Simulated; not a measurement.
# HF···CH₂OS: what the fields show

Input file:

```
crystal:
  periodic: [false, false, false]
  atoms:
    - {symbol: H, position_ang: [-0.822900, -1.380685, -0.056473]}
    - {symbol: S, position_ang: [1.126229, -0.995185, -0.516445]}
    - {symbol: C, position_ang: [0.875213, 0.571376, -0.124540]}
    - {symbol: H, position_ang: [1.682249, 1.299992, -0.197681]}
    - {symbol: O, position_ang: [-0.224820, 1.128116, 0.294265]}
    - {symbol: H, position_ang: [-0.947165, 0.458077, 0.356183]}
    - {symbol: F, position_ang: [-1.688806, -1.081690, 0.244691]}
basis:
  gaussian: {orbitals: def2-TZVPP}
hamiltonian: {xc: pbe0, dispersion: d4}
output: {orbitals: {seedname: orbitals}}
```

Run with:

```sh
dft run in.yaml --threads 2 --pin off --events-out ev --progress --plain --max-ram 4352MiB
```

The product side of a reaction path; geometry: PBE0-D4/def2-TZVP.

All numbers below come from RKS PBE0-D4/def2-TZVPP.

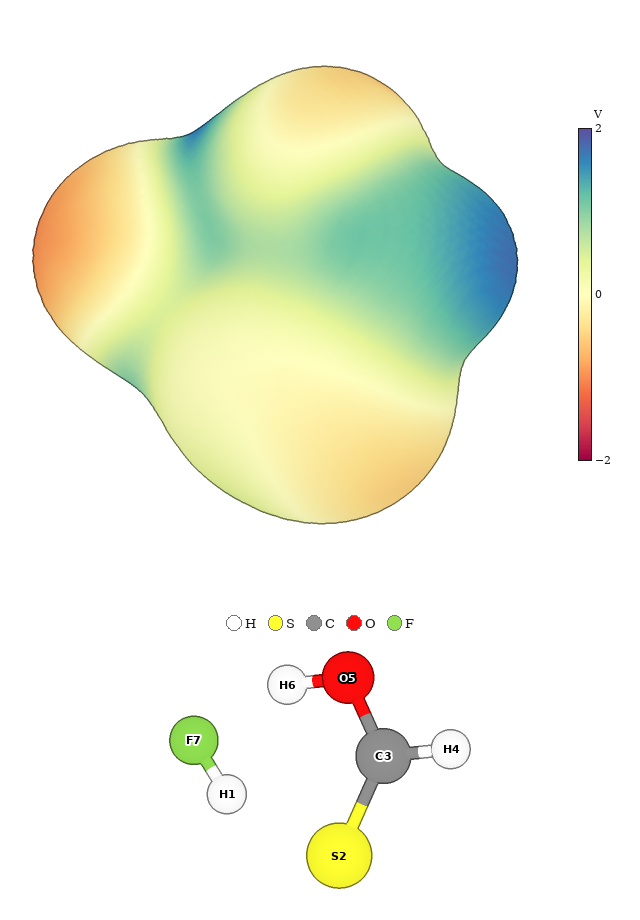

Figure 1. The molecular electrostatic potential painted on the density surface at 0.002 e/bohr³, seen at a tilt; red is negative and blue positive. The bare structure is drawn below in the same view.

### Where is the surface potential most negative and most positive?

The most negative region (about −1.0 V) lies over F7, the most positive (about +1.7 V) over H4 and H6.

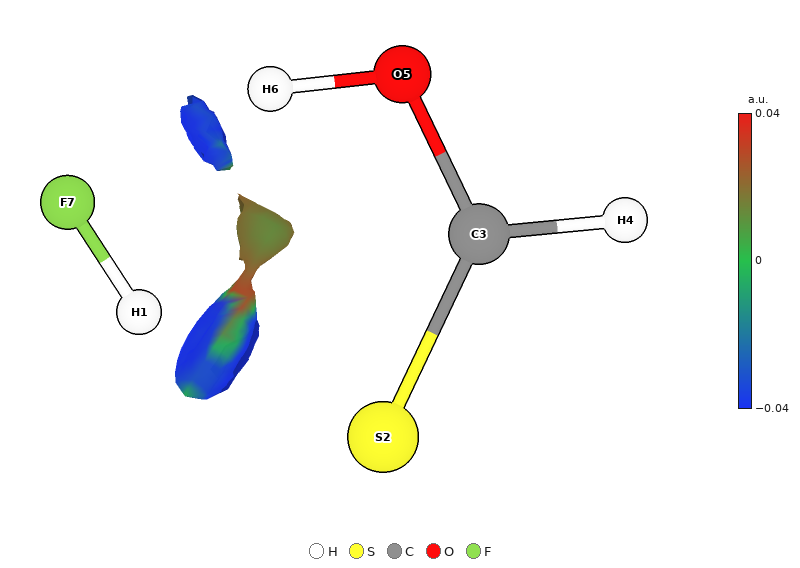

Figure 2. Non-covalent interaction (NCI) plot: the surface where the reduced density gradient is 0.5, for densities under 0.05 a.u., coloured by sign(λ₂)ρ; seen at a tilt.

### Which non-covalent interactions does the plot reveal?

- H6···F7 (1.7 Å): a hydrogen bond (blue, attractive)
- H1···S2 (2.0 Å): a hydrogen bond (blue, attractive)

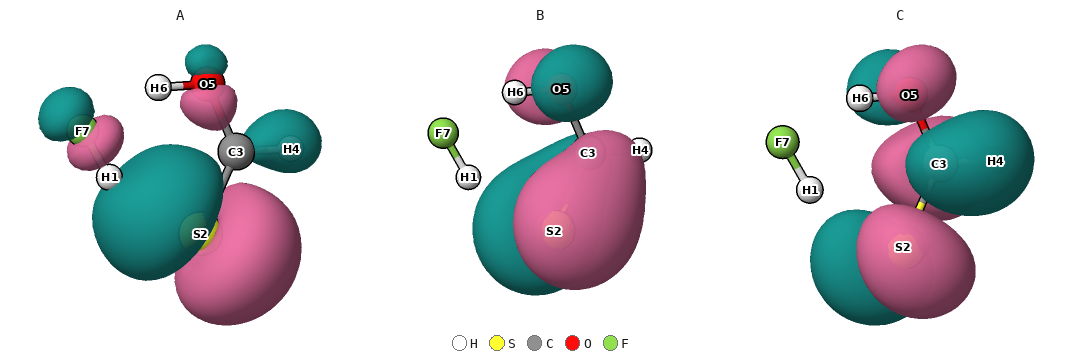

Figure 3. Three frontier orbitals at ±0.1 Å⁻³ᐟ² (teal and pink are the two phases), in no order.

### Which picture is the HOMO−1, the HOMO and the LUMO?

B is the HOMO−1 (−8.45 eV). It lies mainly on S2 (about 65 %), O5 (about 20 %) and C3 (about 15 %); it changes sign across the molecular plane (π type); π-antibonding (a node) across C3–O5. A is the HOMO (−7.81 eV). It lies mainly on S2 (about 75 %) and C3 (about 5 %); it is symmetric in the molecular plane (an in-plane orbital: σ, lone-pair or in-plane π type); largely a lone pair of S2. C is the LUMO (−2.09 eV). It lies mainly on C3 (about 40 %), S2 (about 35 %) and O5 (about 15 %); it changes sign across the molecular plane (π type); π-antibonding (a node) across S2–C3 and C3–O5.

### What is the HOMO–LUMO gap?

5.72 eV between the orbital energies.

Timing: the PBE0-D4/def2-TZVPP run behind this (7 atoms in its input) took 1.9 s of wall time on 2 threads of Arm Neoverse V2. The host was shared, so the time is rough. The program was a development build.
